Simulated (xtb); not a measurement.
## Run report: CH7NOSi, frequency calculation (part 2 of 2)

Continued. System: CH7NOSi, SMILES CN[SiH2]O. Method: GFN2-xTB (xtb 6.7.1). The geometry was optimised with GFN2-xTB.

Geometry of the input (Å):
```
C  -1.1659  1.1772  -0.0352
N  -0.5228  -0.0873  -0.2952
Si 1.0176  -0.5070  0.3500
O  1.4257  -1.9699  -0.2299
H  -1.8861  1.4031  -0.8245
H  -0.4078  1.9569  -0.0214
H  -1.6904  1.1962  0.9272
H  -1.2019  -0.8309  -0.3790
H  1.1153  -0.7527  1.7873
H  1.9153  0.5533  -0.1118
H  1.4009  -2.1389  -1.1676
```

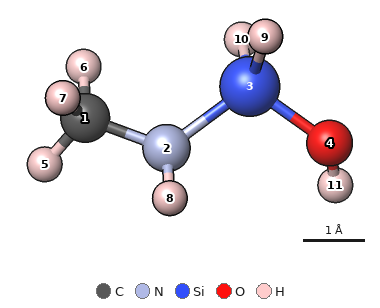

**Figure 1.** The input geometry (ball-and-stick view, seen on its broad side; atoms are numbered from 1 in the order of the input).

## The program's output, continued
```
 Mol. C6AA /au·bohr⁶  :       1294.077130
 Mol. C8AA /au·bohr⁸  :      37786.052626
 Mol. α(0) /au        :         58.571907

Wiberg/Mayer (AO) data.
largest (>0.10) Wiberg bond orders for each atom

 ---------------------------------------------------------------------------
     #   Z sym  total        # sym  WBO       # sym  WBO       # sym  WBO
 ---------------------------------------------------------------------------
     1   6 C    3.986 --     2 N    1.046     6 H    0.992     5 H    0.983
                             7 H    0.981
     2   7 N    3.242 --     3 Si   1.107     1 C    1.046     8 H    0.964
     3  14 Si   4.025 --     4 O    1.143     2 N    1.107     9 H    0.881
                            10 H    0.880
     4   8 O    2.144 --     3 Si   1.143    11 H    0.895
     5   1 H    0.999 --     1 C    0.983
     6   1 H    0.999 --     1 C    0.992
     7   1 H    1.000 --     1 C    0.981
     8   1 H    0.980 --     2 N    0.964
     9   1 H    0.993 --     3 Si   0.881
    10   1 H    0.990 --     3 Si   0.880
    11   1 H    0.913 --     4 O    0.895
 ---------------------------------------------------------------------------

Topologies differ in total number of bonds
Writing topology from bond orders to xtbtopo.mol

molecular dipole:
                 x           y           z       tot (Debye)
 q only:       -0.211       0.189      -0.284
   full:       -0.494       0.159      -0.385       1.642
molecular quadrupole (traceless):
                xx          xy          yy          xz          yz          zz
Molecule has no symmetry elements
It seems to be the C1 point group
 q only:       -0.322       1.141      -1.037      -1.276       2.950       1.359
  q+dip:       -0.525       2.883      -1.821      -2.072       3.148       2.346
   full:       -0.159       1.740      -1.180      -2.246       4.249       1.339

           -------------------------------------------------
          |               Frequency Printout                |
           -------------------------------------------------
 projected vibrational frequencies (cm⁻¹)
eigval :       -0.00    -0.00    -0.00     0.00     0.00     0.00
eigval :      108.72   160.03   196.22   272.73   333.93   539.64
eigval :      553.73   597.40   754.84   786.99   807.53   840.07
eigval :      902.82  1066.38  1116.00  1165.98  1367.37  1424.45
eigval :     1493.72  1506.45  2226.47  2267.07  2900.77  2968.98
eigval :     3030.74  3426.63  3677.19
 reduced masses (amu)
   1: 15.51   2: 10.50   3: 14.54   4: 17.21   5: 16.47   6: 16.29   7: 10.33   8:  5.48
   9: 12.37  10:  4.62  11: 11.05  12:  2.81  13:  7.03  14:  1.40  15:  3.03  16: 10.39
  17:  5.10  18:  5.83  19: 20.01  20:  3.03  21:  3.73  22: 11.07  23:  5.59  24:  2.47
  25:  1.56  26:  1.55  27:  2.11  28:  1.57  29:  1.79  30:  1.63  31:  1.66  32:  1.85
  33:  1.88
 IR intensities (km·mol⁻¹)
   1:  0.06   2:  1.48   3:  0.82   4:  0.30   5:  0.04   6:  0.31   7:  1.61   8:  1.57
   9:  2.43  10: 94.49  11: 57.76  12: 40.15  13:200.80  14:  4.45  15: 89.74  16: 57.68
  17:261.39  18:327.99  19:231.29  20: 26.11  21:  3.35  22: 79.34  23: 77.56  24:  2.08
  25:  3.10  26:  1.94  27:436.75  28:188.37  29: 79.76  30: 56.60  31: 32.80  32:  7.62
  33:  8.33
 Raman intensities (Ä⁴*amu⁻¹)
   1:  0.00   2:  0.00   3:  0.00   4:  0.00   5:  0.00   6:  0.00   7:  0.00   8:  0.00
   9:  0.00  10:  0.00  11:  0.00  12:  0.00  13:  0.00  14:  0.00  15:  0.00  16:  0.00
  17:  0.00  18:  0.00  19:  0.00  20:  0.00  21:  0.00  22:  0.00  23:  0.00  24:  0.00
  25:  0.00  26:  0.00  27:  0.00  28:  0.00  29:  0.00  30:  0.00  31:  0.00  32:  0.00
  33:  0.00
 output can be read by thermo (or use thermo option).
 writing <g98.out> molden fake output.
 recommended (thermochemical) frequency scaling factor: 1.0
           -------------------------------------------------
          |             Thermodynamic Functions             |
           -------------------------------------------------

c1  symmetry found (for desy threshold:  0.10E+00) used in thermo

          ...................................................
          :                      SETUP                      :
          :.................................................:
          :  # frequencies                          27      :
          :  # imaginary freq.                       0      :
          :  linear?                             false      :
          :  only rotor calc.                    false      :
          :  symmetry                               c1      :
          :  rotational number                       1      :
          :  scaling factor                  1.0000000      :
          :  rotor cutoff                   50.0000000 cm⁻¹ :
          :  imag. cutoff                  -20.0000000 cm⁻¹ :
          :.................................................:

    mode    ω/cm⁻¹     T·S(HO)/kcal·mol⁻¹    T·S(FR)/kcal·mol⁻¹   T·S(vib)
   ------------------------------------------------------------------------
       1    108.72    -0.98139 ( 95.72%)    -0.82607 (  4.28%)    -0.97474
       2    160.03    -0.76013 ( 99.06%)    -0.71167 (  0.94%)    -0.75967
       3    196.22    -0.64646 ( 99.58%)    -0.65132 (  0.42%)    -0.64648
       4    272.73    -0.47073 ( 99.89%)    -0.55384 (  0.11%)    -0.47082
   ------------------------------------------------------------------------

   temp. (K)  partition function   enthalpy   heat capacity  entropy
                                   cal/mol     cal/K/mol   cal/K/mol   J/K/mol
 298.15  VIB   17.6                 2359.015     16.590     13.584
         ROT  0.680E+05              888.752      2.981     25.093
         INT  0.119E+07             3247.767     19.571     38.677
         TR   0.656E+27             1481.254      4.968     38.927
         TOT                        4729.0212    24.5391    77.6041   324.6955

       T/K    H(0)-H(T)+PV         H(T)/Eh          T*S/Eh         G(T)/Eh
   ------------------------------------------------------------------------
    298.15    0.753617E-02    0.906729E-01    0.368722E-01    0.538007E-01
   ------------------------------------------------------------------------

         :::::::::::::::::::::::::::::::::::::::::::::::::::::
         ::                  THERMODYNAMIC                  ::
         :::::::::::::::::::::::::::::::::::::::::::::::::::::
         :: total free energy         -14.439860553001 Eh   ::
         ::.................................................::
         :: total energy              -14.493661287536 Eh   ::
         :: zero point energy           0.083136764566 Eh   ::
         :: G(RRHO) w/o ZPVE           -0.029336030031 Eh   ::
         :: G(RRHO) contrib.            0.053800734535 Eh   ::
         :::::::::::::::::::::::::::::::::::::::::::::::::::::

           -------------------------------------------------
          | TOTAL ENERGY              -14.493661287536 Eh   |
          | TOTAL ENTHALPY            -14.402988348017 Eh   |
          | TOTAL FREE ENERGY         -14.439860553001 Eh   |
          | GRADIENT NORM               0.000081855859 Eh/α |
          | HOMO-LUMO GAP               5.863133254289 eV   |
           -------------------------------------------------

------------------------------------------------------------------------
------------------------------------------------------------------------
 total:
 *  cpu-time:     0 d,  0 h,  0 min,  0.730 sec
 * ratio c/w:     0.984 speedup
 SCF:
 *  cpu-time:     0 d,  0 h,  0 min,  0.015 sec
 * ratio c/w:     0.960 speedup
 analytical hessian:
 *  cpu-time:     0 d,  0 h,  0 min,  0.686 sec
 * ratio c/w:     0.984 speedup
```

## File vibspectrum
```
$vibrational spectrum
#  mode     symmetry     wave number   IR intensity    selection rules
#                         cm**(-1)      (km*mol⁻¹)        IR
     1                      -0.00         0.00000          -
     2                      -0.00         0.00000          -
     3                      -0.00         0.00000          -
     4                       0.00         0.00000          -
     5                       0.00         0.00000          -
     6                       0.00         0.00000          -
     7        a            108.72         1.61181         YES
     8        a            160.03         1.57251         YES
     9        a            196.22         2.42600         YES
    10        a            272.73        94.49451         YES
    11        a            333.93        57.76174         YES
    12        a            539.64        40.15254         YES
    13        a            553.73       200.80316         YES
    14        a            597.40         4.45007         YES
    15        a            754.84        89.73544         YES
    16        a            786.99        57.67565         YES
    17        a            807.53       261.39331         YES
    18        a            840.07       327.98663         YES
    19        a            902.82       231.29495         YES
    20        a           1066.38        26.11092         YES
    21        a           1116.00         3.34626         YES
    22        a           1165.98        79.33778         YES
    23        a           1367.37        77.55555         YES
    24        a           1424.45         2.08394         YES
    25        a           1493.72         3.10037         YES
    26        a           1506.45         1.94326         YES
    27        a           2226.47       436.74762         YES
    28        a           2267.07       188.37104         YES
    29        a           2900.77        79.76020         YES
    30        a           2968.98        56.59708         YES
    31        a           3030.74        32.80416         YES
    32        a           3426.63         7.62393         YES
    33        a           3677.19         8.33172         YES
$end
```

## Standard error
```
normal termination of xtb
```

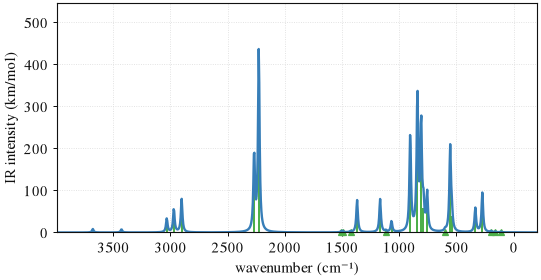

**Figure 2.** Harmonic infrared spectrum, unscaled: sticks (degenerate modes added up, dark ones marked on the axis) with a Lorentzian envelope of 16 cm⁻¹ full width, scaled to the tallest stick. 27 modes from 109 to 3677 cm⁻¹, none imaginary. The strongest line is at 2226 cm⁻¹ (437 km/mol).

## Key numbers

- outcome: converged
- electrons treated: 26
- total energy: −14.493661 hartree
- dispersion energy: −0.005389 hartree
- basis functions: 29
- HOMO: −9.88 eV
- LUMO: −4.02 eV
- zero-point energy: 0.083137 hartree
- dipole moment: 1.64 D
- wavenumbers, lowest and highest: 109 and 3677 cm⁻¹
- wall time: 0.8 s
- peak memory: 0.072 GiB

## Notes

Settings noted for this run: method = gfn2-xtb; task = frequencies; x = {"hess_scc_accuracy": 0.3}; geo = {"prev": "A"}.

Hardware: one thread of Intel Xeon at 2.5 GHz (Skylake/Cascade Lake). The host was shared with other jobs.
